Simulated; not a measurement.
## Electronic structure of AlCl$_{3}$FH in real space

```xyz
6

Al   -0.3390   -0.2056   -0.4057
Cl    1.1406    1.3673   -0.7489
Cl    0.1686   -2.1212   -1.0973
Cl   -2.3403    0.4155   -0.2874
H     0.9908    0.6274    1.1029
F     0.3793   -0.0834    1.4362
```

Method: RKS PBE-D4/def2-SVP.

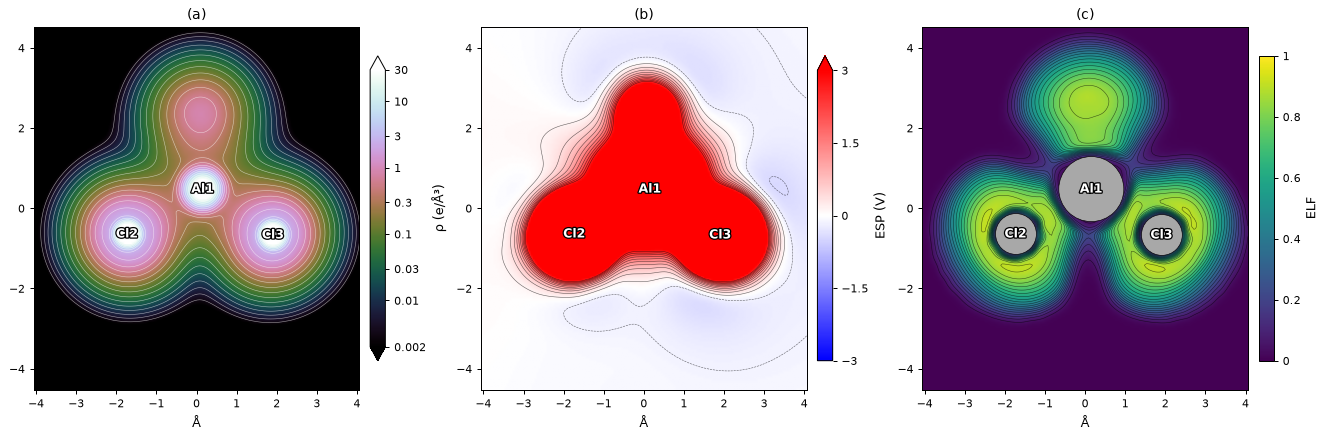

Figure 1. (a) total electron density; (b) electrostatic potential; (c) electron localisation function on the plane of atoms Cl2, Al1 and Cl3. Grey discs cover the atomic cores in the ELF map.

Describe what can be read from this map.

Answer. Atoms in the plane: Al and Cl.
Al–Cl (2.10 Å): ρ at the midpoint is about 0.7 e/Å³; the ELF peaks at about 0.90 in the valence shell of Cl, 0.9 Å from its nucleus, and is about 0.80 at the midpoint.
Al–Cl (2.19 Å): the density is about 0.61 e/Å³ at the midpoint; the ELF peaks at about 0.85 in the valence shell of Cl, 0.9 Å from its nucleus, and is about 0.80 at the midpoint.
The ELF also peaks beside Cl2, Cl3 and Cl4, away from the bonds: lone-pair regions.
In this plane, outside the dense part of the molecule, the potential is most negative (−0.4 V) near Cl3.

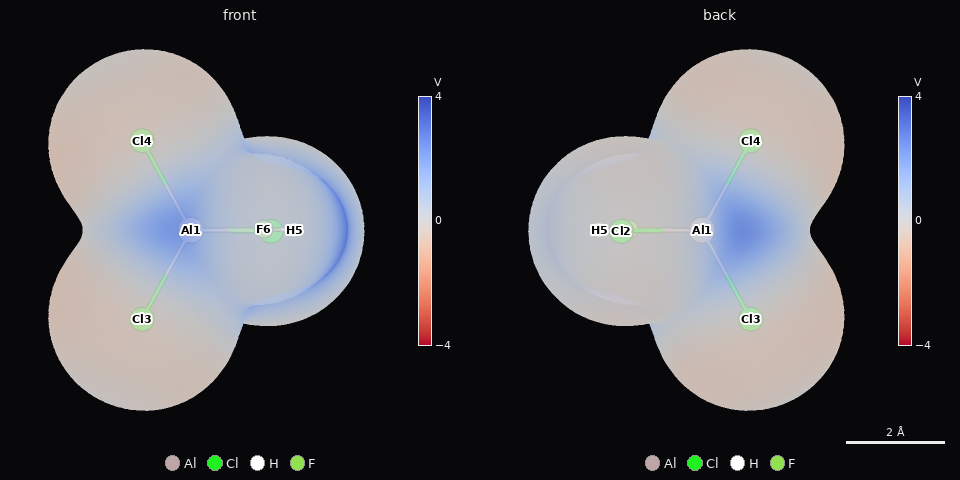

Figure 2. The electrostatic potential painted on the density surface at 0.002 e/bohr³, seen from the front and from behind; the colour scale runs from red (negative) to blue (positive).

Which sites attract a positive test charge, and which a negative one?

Answer. A positive charge is drawn to the negative regions and a negative charge to the positive ones. The most negative region (about −0.5 V) lies over Cl3 and Cl4, the most positive (about +3.0 V) over H5.

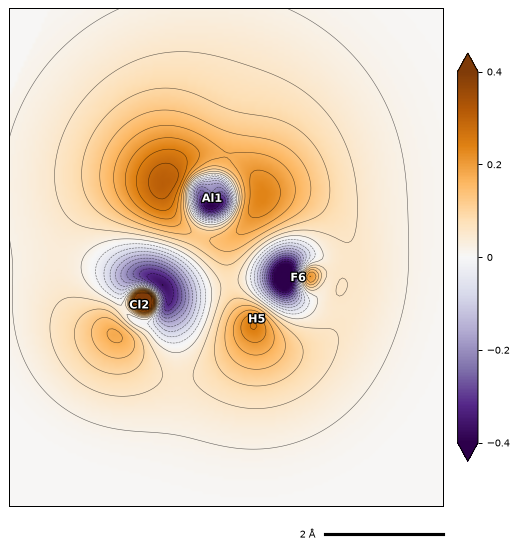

Figure 3. One frontier orbital on the plane of atoms Al1, F6 and H5 (values in Å⁻³ᐟ²; the overall sign is arbitrary).

Which orbital is it: HOMO or LUMO?

Answer. The LUMO, at −1.24 eV. It lies mainly on Al1 (about 40 %), Cl2 (about 15 %), Cl3 (about 15 %), Cl4 (about 15 %), F6 (about 10 %) and H5 (about 5 %).

Run time: the PBE-D4/def2-SVP relaxation behind this (6 atoms in its input) took 11 s of wall time on 2 threads of Intel Xeon Platinum 8488C (Sapphire Rapids), with a peak memory of 0.15 GiB. Command: `dft run input.yaml --threads 2 --pin off --max-ram 3072MiB --backend cpu --events-out ev --progress --plain --runs-dir out`. The host was shared with other jobs. The program was a development build.
